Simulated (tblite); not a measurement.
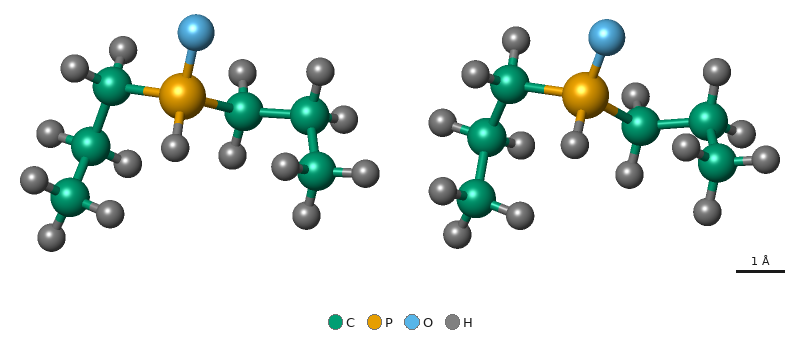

Two geometries of C$_{6}$H$_{15}$OP, drawn at one scale. One is the start of a relaxation, the other its converged end. Style: ball-and-stick. Shown at a tilt.

These are results of GFN2-xTB geometry optimisation, gas phase (tblite 0.8.0), not measurements. 

Which one is relaxed?

The right one is the relaxed one. An H atom moves most after the best rigid fit: 0.55 Å. Largest moves by element: H 0.55 Å, C 0.32 Å, O 0.25 Å, P 0.07 Å. Some distances before and after: O–P 1.529 → 1.466 Å, C–P 1.821 → 1.835 Å, C–H 1.079 → 1.092 Å, H–P 1.406 → 1.394 Å. Bond angles that change, for instance: C–P–H 110.8° → 104.5°, O–P–C 108.0° → 114.0°, C–P–H 111.0° → 105.5°. Over 132 geometry steps the energy falls by 31.7 kJ/mol.

Cost: the GFN2-xTB geometry optimisation behind this (23 atoms in its input) took 0.92 s of wall time on one thread of AMD EPYC 9R45, with a peak memory of 0.18 GiB. The host was shared, so the time is rough.
